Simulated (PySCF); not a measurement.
```xyz
7
charge -1, multiplicity 1
O    -0.7594   -0.6499    1.4276
P    -0.4246   -0.1507    0.0698
O    -1.3830   -0.1126   -1.0638
O     0.2241    1.3839    0.2082
O     0.9516   -0.9637   -0.4195
H     0.0837    1.7000   -0.6799
H     1.3110   -1.2022    0.4304
```

Describe the molecule in this file.

Formula H₂O₄P⁻. Its SMILES string is `O=P([O-])(O)O`. It has no ring. This geometry has C2 symmetry. Coordination, clear cases only: 2 O bent.

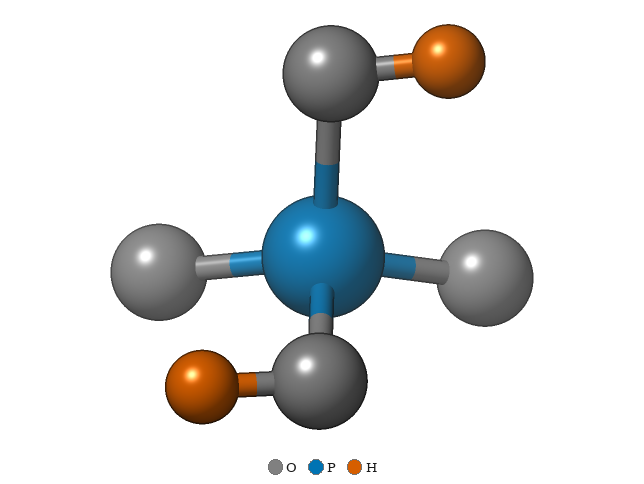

Figure made from data computed with PySCF.

Time and hardware: the TDDFT B3LYP/def2-SVPD run behind this (7 atoms in its input) needed 8.4 s on one thread (processor not recorded).
